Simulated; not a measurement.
# Simulated STM of Pt(100)-(2x1)-Tl surface alloy, part 2 of 3

Aim: Tersoff-Hamann images and vacuum spectra of Pt(100)-(2x1)-Tl surface alloy.

Plane-wave DFT, PBE-D3(BJ), built-in PAW (the session's first sound run).

So far, work function, upper face (eV): step 2 (relaxing the slab) 4.37.

### 3. Band densities for the images

This step: plane-wave DFT, PBE-D3(BJ), built-in PAW; Tersoff-Hamann images.

In the Tersoff-Hamann model the current follows the density of the states between the Fermi level and the bias, at the tip's place. That density is a faint tail, so the mesh is dense, empty bands are added and converged tightly, and narrow windows give the spectrum.

Input file input.yaml:

```yaml
crystal:
  lattice:
    - [5.5437171645, 0.0, 0.0]
    - [0.0, 2.7718585823, 0.0]
    - [0.0, 0.0, 23.324]
  atoms:
    - { symbol: Pt, position: [0.25, 0.5, 0.3644314869] }
    - { symbol: Pt, position: [0.75, 0.5, 0.3644314869] }
    - { symbol: Pt, position: [0.0, 0.0, 0.4484651003] }
    - { symbol: Pt, position: [0.5, 0.0, 0.4484651003] }
    - { symbol: Pt, position: [0.2570628645, 0.5, 0.5335104443] }
    - { symbol: Pt, position: [0.7429371355, 0.5, 0.5335104443] }
    - { symbol: Pt, position: [0.0, 0.0, 0.6146779252] }
    - { symbol: Tl, position: [0.5, 0.0, 0.6446344649] }
kpoints:
  mp_grid: { grid: [12, 22, 1] }
hamiltonian:
  xc: pbe
  dispersion: d3bj
scf:
  occupations: { method: fermi_dirac, width: 0.05 }
  convergence: { dr2_threshold: 1.0e-09 }
  n_extra_bands: 18
efield:
  axis: 3
  dipole_correction: true
  ramp_position: 0.97
  ramp_width: 0.06
output:
  band_densities:
    - { e_range: [-0.05, 0] }
    - { e_range: [-0.4, 0] }
    - { e_range: [-1.2, 0] }
    - { e_range: [0, 0.05] }
    - { e_range: [0, 0.4] }
    - { e_range: [0, 1.2] }
    - { e_range: [-2.0, -1.8] }
    - { e_range: [-1.8, -1.6] }
    - { e_range: [-1.6, -1.4] }
    - { e_range: [-1.4, -1.2] }
    - { e_range: [-1.2, -1.0] }
    - { e_range: [-1.0, -0.8] }
    - { e_range: [-0.8, -0.6] }
    - { e_range: [-0.6, -0.4] }
    - { e_range: [-0.4, -0.2] }
    - { e_range: [-0.2, 0.0] }
    - { e_range: [0.0, 0.2] }
    - { e_range: [0.2, 0.4] }
    - { e_range: [0.4, 0.6] }
    - { e_range: [0.6, 0.8] }
    - { e_range: [0.8, 1.0] }
    - { e_range: [1.0, 1.2] }
    - { e_range: [1.2, 1.4] }
    - { e_range: [1.4, 1.6] }
    - { e_range: [1.6, 1.8] }
    - { e_range: [1.8, 2.0] }
  band_residual_tolerance: 0.0001
  dos: { projected: true, e_range: [-5, 4] }
  write_potential: true
  write_density: true
  volumetric_format: npy
```

On the command line:

```
> dft run input.yaml --threads 4 --pin off --max-ram 6144MiB --backend cpu --events-out ev --progress --plain --runs-dir out
```

Numbers of over 12 decimals in the logs are rounded to 6 here.

What it wrote:

```text
[...]
Crystal: 8 atoms, lattice volume = 358.406 Å³
Basis set: ecut = 420 eV, 7047 PW (Γ)
Bands: 88, of which v1, the nominal top of the filled ones, is band 70 counted from 1 (69 counted from 0)
Symmetry: 4 space group operations
[...]
k-points: 84 of 264
[...]
SCF iter   1: F=—  HF=-99106.972164 eV  |F-HF|=—  |Δ(HF+E_count)|=         —  Δρ=1.05e-2  dr2=4.63e0  ethr=1.77e-3  p=0.088 e·Å  D=4.45e-2 V/Å  ΔV_dip=-1.04 eV  dr2_dipole=1.43e0  V_vac-E_F(+/−)=4.13/5.17 eV  ⟨swp⟩=8.0  Hψ=32673  notcnv=0  defer=434
[...]
SCF iter  14: F=-99106.884364 eV  HF=-99106.884364 eV  |F-HF|=3.20e-10  |Δ(HF+E_count)|=  8.29e-10  Δρ=2.50e-7  dr2=6.64e-10  ethr=1.00e-12  p=0.112 e·Å  D=5.66e-2 V/Å  ΔV_dip=-1.32 eV  dr2_dipole=3.54e-13  V_vac-E_F(+/−)=4.35/5.67 eV  ⟨swp⟩=18.9  Hψ=29999  notcnv=0
SCF 1 converged in 14 iterations: F = -99106.884364 eV  dr2 = 6.64e-10
[...]
WARN: The output density's exchange-correlation potential varies sharply where the density is thin. Do not read a vacuum level from v_tot or v_xc, or from such a field of the output density. On a cell that repeats whose density bears no net charge and no dipole along the vacuum's axis use v_es (v_loc + v_h of the components); under efield.dipole_correction with no amplitude use v_es + v_field, which holds any externa [...]
SCF converged after 14 iterations
Free energy (F): -99106.884364 eV
[...]
Internal energy: -99106.776550 eV  (E = F + TS)
E sigma→0 (E₀):  -99106.830457 eV
Entropy (-TS):   -0.107815 eV (-13.477 meV/atom)
Fermi energy:    4.486338 eV
Dipole field:    D = 0.056631 V/Å  (p = 0.112167 e·Å, saw-weighted, corrected)
Work function:   Φ+ = 4.3481 eV   Φ− = 5.6689 eV
[...]
--- Band table (eV; the first three rows and the last of 84) ---
  k-point 0: bands = [... 66 lower, 4.1192, 4.2310, 4.5042, 4.5249, 4.5889, 4.6767, 4.7148, 5.0584, ... 14 higher]
  k-point 1: bands = [... 66 lower, 4.0333, 4.0647, 4.3710, 4.5111, 4.5459, 4.5988, 4.9770, 5.2038, ... 14 higher]
  k-point 2: bands = [... 66 lower, 3.7837, 3.9351, 4.3241, 4.4119, 4.4491, 4.6725, 5.3395, 5.4676, ... 14 higher]
  k-point 83: bands = [... 66 lower, 4.6114, 4.6388, 4.6449, 4.9113, 6.8741, 7.1294, 7.2761, 7.4177, ... 14 higher]
--- Band densities, each state counted as filled ---
  window                                       electrons  max residual (eV)  cut levels
  e_range: [-0.05, 0]                           0.454545             5.7e-6           0
  e_range: [-0.4, 0]                            4.613636             5.7e-6           0
  e_range: [-1.2, 0]                           14.598485             5.7e-6           0
  e_range: [0, 0.05]                            0.878788             9.1e-6           0
  e_range: [0, 0.4]                             3.810606             2.0e-5           0
  e_range: [0, 1.2]                             6.522727             5.0e-5           0
  e_range: [-2, -1.8]                           2.401515             2.1e-6           0
  e_range: [-1.8, -1.6]                         2.522727             3.1e-6           0
  e_range: [-1.6, -1.4]                         2.166667             2.9e-6           0
  e_range: [-1.4, -1.2]                         2.272727             3.1e-6           0
  e_range: [-1.2, -1]                           2.833333             3.1e-6           0
  e_range: [-1, -0.8]                           2.704545             3.0e-6           0
  e_range: [-0.8, -0.6]                         2.454545             3.1e-6           0
  e_range: [-0.6, -0.4]                         1.992424             3.1e-6           0
  e_range: [-0.4, -0.2]                         2.128788             3.0e-6           0
  e_range: [-0.2, 0]                            2.484848             5.7e-6           0
  e_range: [0, 0.2]                             2.704545             1.9e-5           0
  e_range: [0.2, 0.4]                           1.106061             2.0e-5           0
  e_range: [0.4, 0.6]                           0.977273             4.9e-5           0
  e_range: [0.6, 0.8]                           0.659091             5.0e-5           0
  e_range: [0.8, 1]                             0.598485             3.2e-5           0
  e_range: [1, 1.2]                             0.477273             4.6e-5           0
  e_range: [1.2, 1.4]                           0.378788             4.7e-5           0
  e_range: [1.4, 1.6]                           0.621212             3.7e-5           0
  e_range: [1.6, 1.8]                           0.484848             4.8e-5           0
  e_range: [1.8, 2]                             0.628788             4.2e-5           0
```

Run time: 2.1 min. Hardware: 4 threads of Arm Neoverse V1, shared host; peak memory 2.8 GiB; 8.1 min of CPU time.

The column dr2 measures how far the density is from self-consistency, as an energy; F and HF (Harris–Foulkes) agree once it is small.

This step gave:

- energy at zero smearing: -99106.8305 eV
- work function, upper face: 4.348 eV
- work function, lower face: 5.669 eV
- dipole along the normal: 0.1122 e·Å
- decay constant at -0.05 V: 1.147 Å⁻¹
- decay constant at -0.4 V: 1.184 Å⁻¹
- decay constant at -1.2 V: 1.219 Å⁻¹
- decay constant at +0.05 V: 1.152 Å⁻¹
- decay constant at +0.4 V: 1.135 Å⁻¹
- decay constant at +1.2 V: 1.054 Å⁻¹
- step between the vacuum levels: -1.321 eV

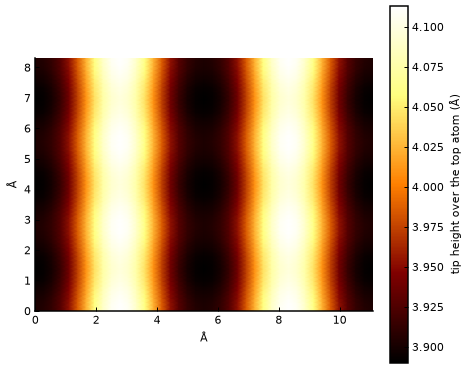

Tip height over the top atom over a1 and a2. Constant current at the density 6.553e-07 e/Å^3, sample bias +0.05 V. The cell is repeated, with its origin at the lower left corner.

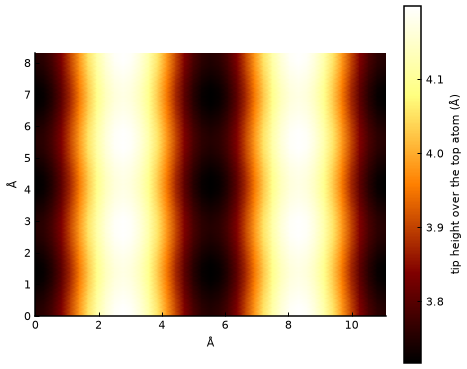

Tip height over the top atom over a1 and a2. Constant current at the density 7.051e-06 e/Å^3, sample bias +0.4 V. The cell is repeated, with its origin at the lower left corner.

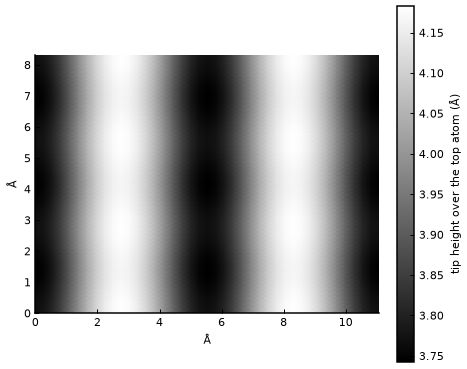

Tip height over the top atom over a1 and a2. Constant current at the density 3.711e-05 e/Å^3, sample bias +1.2 V. The cell is repeated, with its origin at the lower left corner.

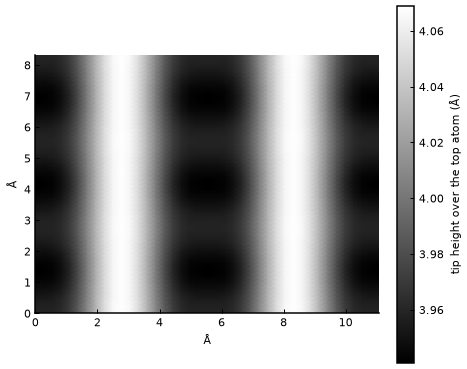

Tip height over the top atom over a1 and a2. Constant current at the density 3.721e-07 e/Å^3, sample bias -0.05 V. The cell is repeated, with its origin at the lower left corner.

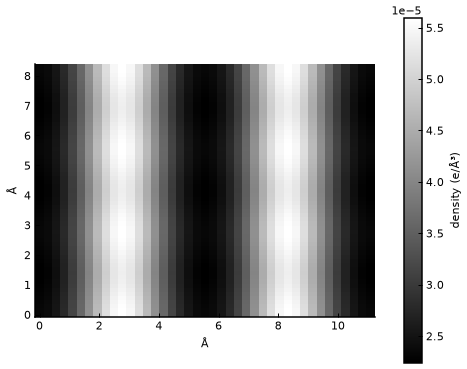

Density over a1 and a2. Constant height 4 Å over the top atom, sample bias +1.2 V. The cell is repeated, with its origin at the lower left corner.

Table of local density of states 4 A over the top atom by energy, zero at the Fermi level; values in e/(Å³ eV):

| energy (eV) | mean over the cell | over Tl (atom 8) | over Pt (atom 7) |
| --- | --- | --- | --- |
| -1.90 | 6.7e-6 | 1.0e-5 | 4.1e-6 |
| -1.70 | 1.1e-5 | 1.7e-5 | 7.2e-6 |
| -1.50 | 7.3e-6 | 9.7e-6 | 6.3e-6 |
| -1.30 | 1.1e-5 | 1.3e-5 | 9.6e-6 |
| -1.10 | 1.5e-5 | 1.6e-5 | 1.7e-5 |
| -0.90 | 1.3e-5 | 1.5e-5 | 1.3e-5 |
| -0.70 | 8.9e-6 | 1.3e-5 | 6.5e-6 |
| -0.50 | 1.1e-5 | 1.9e-5 | 6.9e-6 |
| -0.30 | 1.6e-5 | 2.3e-5 | 1.2e-5 |
| -0.10 | 1.1e-5 | 1.6e-5 | 8.7e-6 |
| -0.03 | 7.4e-6 | 8.8e-6 | 6.8e-6 |
| 0.03 | 1.3e-5 | 1.7e-5 | 1.1e-5 |
| 0.10 | 1.6e-5 | 2.5e-5 | 1.0e-5 |
| 0.30 | 1.9e-5 | 3.3e-5 | 1.0e-5 |
| 0.50 | 2.8e-5 | 4.4e-5 | 1.6e-5 |
| 0.70 | 3.2e-5 | 4.1e-5 | 2.5e-5 |
| 0.90 | 3.6e-5 | 5.4e-5 | 2.1e-5 |
| 1.10 | 5.5e-5 | 8.2e-5 | 3.3e-5 |
| 1.30 | 5.7e-5 | 1.0e-4 | 1.9e-5 |
| 1.50 | 6.7e-5 | 9.8e-5 | 4.4e-5 |
| 1.70 | 7.6e-5 | 1.3e-4 | 3.4e-5 |
| 1.90 | 9.7e-5 | 1.2e-4 | 8.3e-5 |

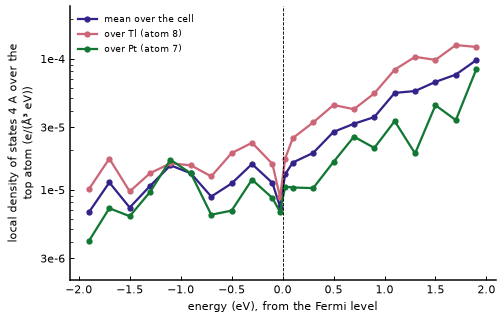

Local density of states 4 A over the top atom, plotted against energy.

States from 0 to 0.05 eV. The planar mean of the window's density by height over the top atom:

| height over the top atom (Å) | planar mean of the window's density (e/Å³) |
| --- | --- |
| 1.50 | 1.8e-4 |
| 1.75 | 1.0e-4 |
| 2.00 | 6.1e-5 |
| 2.25 | 3.5e-5 |
| 2.50 | 2.0e-5 |
| 2.75 | 1.1e-5 |
| 3.00 | 6.5e-6 |
| 3.25 | 3.7e-6 |
| 3.50 | 2.1e-6 |
| 3.75 | 1.2e-6 |
| 4.00 | 6.6e-7 |
| 4.25 | 3.7e-7 |
| 4.50 | 2.1e-7 |
| 4.75 | 1.2e-7 |
| 5.00 | 6.5e-8 |
| 5.25 | 3.7e-8 |
| 5.50 | 2.1e-8 |
| 5.75 | 1.2e-8 |
| 6.00 | 6.5e-9 |
| 6.25 | 3.7e-9 |
| 6.50 | 2.1e-9 |
| 6.75 | 1.2e-9 |

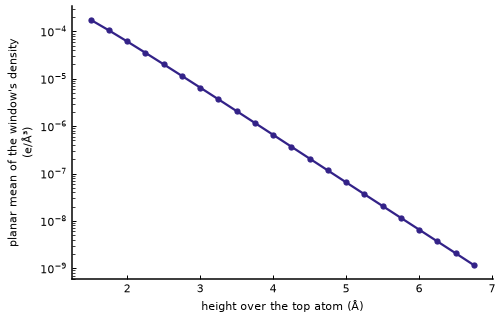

Planar mean of the window's density, plotted against height over the top atom.

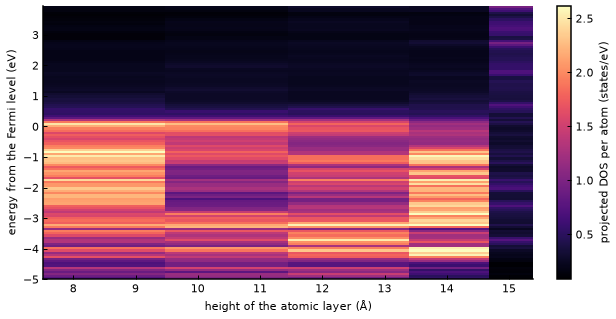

Projected DOS per atom over height of the atomic layer and energy from the Fermi level. Layers: Pt2 Pt2 Pt2 Pt Tl from below.

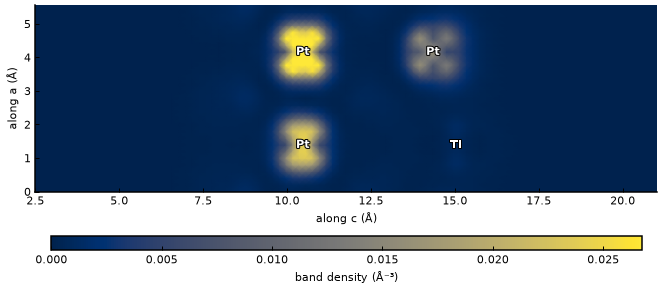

Band density in the ca plane at fractional y = 0.000, with atoms of Pt and Tl within 0.2 Å of it. The map starts off the cell's origin, so that atoms lie inside it. The far vacuum is left out of the map.

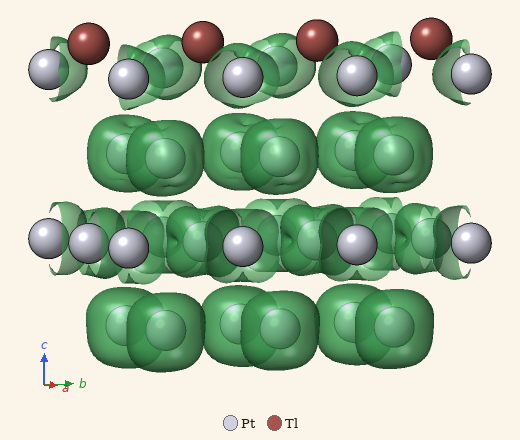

Surface of band density = 0.0063 Å⁻³, which holds about 70 % of the integral of its size. 1×3×1 cells are drawn.

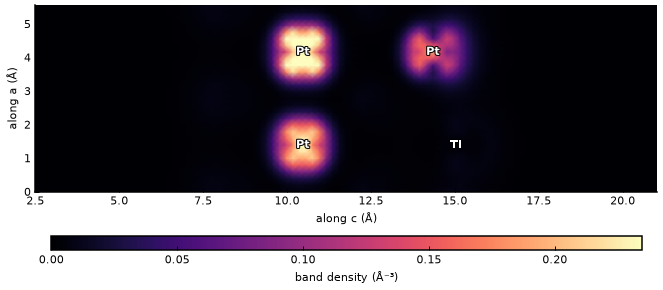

Band density in the ca plane at fractional y = 0.000, with atoms of Pt and Tl within 0.2 Å of it. The map starts off the cell's origin, so that atoms lie inside it. The far vacuum is left out of the map.

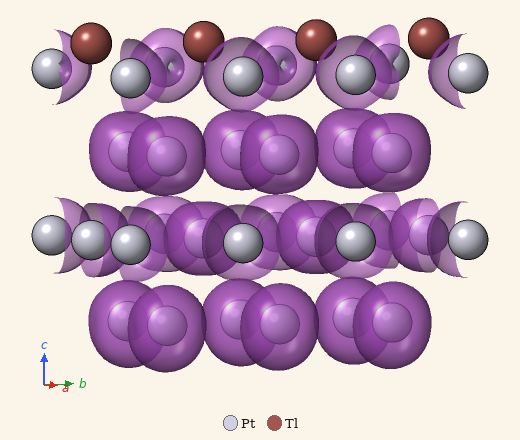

Surface of band density = 0.057 Å⁻³, which holds about 70 % of the integral of its size. 1×3×1 cells are drawn.

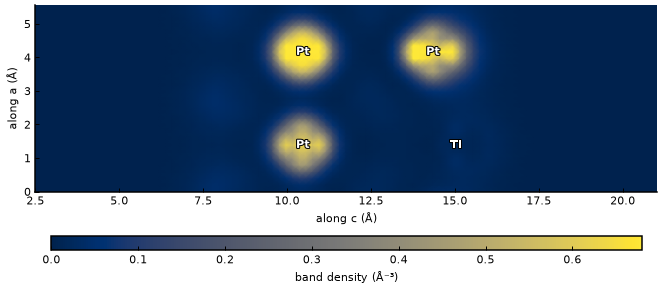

Band density in the ca plane at fractional y = 0.000, with atoms of Pt and Tl within 0.2 Å of it. The map starts off the cell's origin, so that atoms lie inside it. The far vacuum is left out of the map.

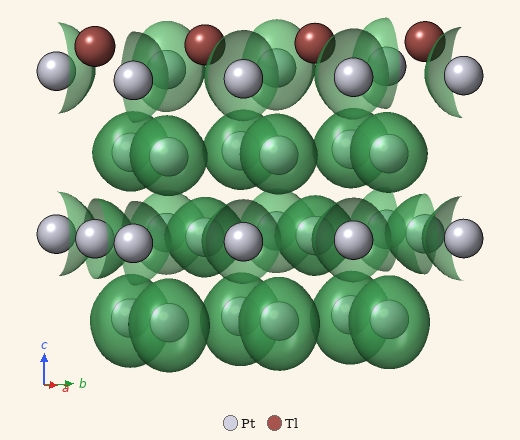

Surface of band density = 0.16 Å⁻³, which holds about 70 % of the integral of its size. 1×3×1 cells are drawn.

By hand: a state at energy E under a flat barrier decays with κ = 0.512 √(barrier in eV) Å⁻¹. For the window at +0.05 V the mean barrier is 4.35 − (+0.03) = 4.32 eV, so κ = 1.07 Å⁻¹ for states at the zone centre; the fit gives 1.15 Å⁻¹. It is larger, as for states with momentum along the surface, which decay faster.

Over the biases and setpoints the corrugation runs from 0.13 to 0.79 Å.

### 4. The same run with other settings

A run with a changed input: it repeats the earlier run that gave the images with kpoints.mp_grid.grid from [12, 22, 1] to [3, 6, 1]; its output block differs too.

input.yaml, the sections that differ from step 3:

```yaml
kpoints:
  mp_grid: { grid: [3, 6, 1] }
output:
  band_densities: [{ e_range: [-0.4, 0] }, { e_range: [0, 0.4] }]
  write_potential: true
  write_density: true
  volumetric_format: npy
# crystal, hamiltonian, scf, efield: as in step 3
```

What it wrote:

```text
[...]
Crystal: 8 atoms, lattice volume = 358.406 Å³
Basis set: ecut = 420 eV, 7047 PW (Γ)
Bands: 88, of which v1, the nominal top of the filled ones, is band 70 counted from 1 (69 counted from 0)
Symmetry: 4 space group operations
[...]
k-points: 8 of 18
[...]
SCF iter   1: F=—  HF=-99107.103082 eV  |F-HF|=—  |Δ(HF+E_count)|=         —  Δρ=1.21e-2  dr2=5.67e0  ethr=1.77e-3  p=0.088 e·Å  D=4.45e-2 V/Å  ΔV_dip=-1.04 eV  dr2_dipole=1.81e0  V_vac-E_F(+/−)=4.15/5.19 eV  ⟨swp⟩=8.1  Hψ=3063  notcnv=0  defer=35
[...]
SCF iter  16: F=-99106.996452 eV  HF=-99106.996452 eV  |F-HF|=3.49e-10  |Δ(HF+E_count)|=   1.11e-9  Δρ=1.85e-7  dr2=2.90e-10  ethr=1.00e-12  p=0.109 e·Å  D=5.49e-2 V/Å  ΔV_dip=-1.28 eV  dr2_dipole=6.59e-12  V_vac-E_F(+/−)=4.26/5.54 eV  ⟨swp⟩=2.9  Hψ=1386  notcnv=0
SCF 1 converged in 16 iterations: F = -99106.996452 eV  dr2 = 2.90e-10
[...]
SCF converged after 16 iterations
Free energy (F): -99106.996452 eV
[...]
Internal energy: -99106.872930 eV  (E = F + TS)
E sigma→0 (E₀):  -99106.934691 eV
Entropy (-TS):   -0.123522 eV (-15.440 meV/atom)
Fermi energy:    4.545605 eV
Dipole field:    D = 0.054885 V/Å  (p = 0.108710 e·Å, saw-weighted, corrected)
Work function:   Φ+ = 4.2647 eV   Φ− = 5.5448 eV
[...]
--- Band table (eV; the first three rows and the last of 8) ---
  k-point 0: bands = [... 66 lower, 4.1969, 4.3231, 4.5788, 4.6017, 4.6963, 4.7298, 4.7754, 5.1159, ... 14 higher]
  k-point 1: bands = [... 66 lower, 3.8357, 4.0083, 4.3837, 4.5871, 4.8102, 4.8388, 5.8822, 5.9703, ... 14 higher]
  k-point 2: bands = [... 66 lower, 4.1534, 4.4512, 4.4546, 4.5776, 4.8729, 6.1754, 6.8925, 6.9654, ... 14 higher]
  k-point 7: bands = [... 66 lower, 4.5204, 4.7687, 4.8012, 4.9674, 6.8399, 7.0496, 7.1629, 7.3685, ... 14 higher]
--- Band densities, each state counted as filled ---
  window                                       electrons  max residual (eV)  cut levels
  e_range: [-0.4, 0]                            4.111111             4.4e-6           0
  e_range: [0, 0.4]                             4.333333             3.0e-5           0
```

Elapsed: 12 s, on 4 threads; peak memory 0.97 GiB.

| quantity | this run | earlier run | difference |
| --- | --- | --- | --- |
| work function, upper face (eV) | 4.265 | 4.348 | -0.083 |
| work function, lower face (eV) | 5.545 | 5.669 | -0.12 |
| dipole along the normal (e·Å) | 0.1087 | 0.1122 | -0.0035 |
| decay constant at -0.4 V (Å⁻¹) | 1.291 | 1.184 | 0.11 |
| corrugation at -0.4 V, setpoint from 2.5 Å (Å) | 0.4002 | 0.5376 | -0.14 |
| decay constant at +0.4 V (Å⁻¹) | 1.141 | 1.135 | 0.0054 |
| corrugation at +0.4 V, setpoint from 2.5 Å (Å) | 0.6921 | 0.7884 | -0.096 |

What moves beyond 0.01 in its unit (for the dipole 0.5 % and 5e-5 e·Å, for corrugations under 0.1 Å a tenth of their size): corrugation at -0.4 V, setpoint from 2.5 Å (-0.137 Å), work function, lower face (-0.124 eV), decay constant at -0.4 V (+0.107 Å⁻¹), corrugation at +0.4 V, setpoint from 2.5 Å (-0.0963 Å) and work function, upper face (-0.0834 eV), among others.

The change shows in the results, which are not taken further.

(Continued in part 3 of 3.)

[Logs are printed without paths, hosts, clocks, repeated set-up lines and the standing remarks that a program may print on its own settings, such as how far it seeks lower states.]

[Hosts, paths, dates, database ids (printed as entryN), source tags and the programs' standing remarks are cut or masked in the printed files.]
